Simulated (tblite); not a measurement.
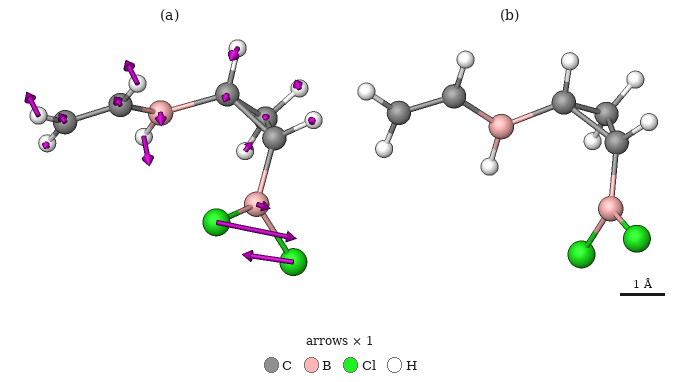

The structure of C$_{5}$H$_{8}$B$_{2}$Cl$_{2}$ before (left) and after (right) a relaxation, at one scale. The purple arrows give the displacements, at their true length.

Style: ball-and-stick. Shown at a tilt.

All numbers below come from tblite 0.8.0, GFN2-xTB geometry optimisation, gas phase. 

**Describe what moved and what it gained.**

A Cl atom moves most after the best rigid fit: 1.91 Å. By element the largest moves are Cl 1.91 Å, H 0.86 Å, B 0.37 Å, C 0.32 Å. Near-neighbour distances that change, for instance: B–Cl 1.851 → 1.728 Å, B–Cl 1.836 → 1.717 Å, B–C 1.608 → 1.553 Å, C–H 1.119 → 1.079 Å. Bond angles that change, for instance: H–C–H 121.8° → 114.2°, B–C–C 115.0° → 122.6°, B–C–H 119.5° → 114.3°. Groups turn about B–C by about 65°, B–C by about 40°. Over 153 geometry steps the energy falls by 78.2 kJ/mol. Cost: 2.4 s on 1 thread of Arm Neoverse N1, with other jobs on the host.
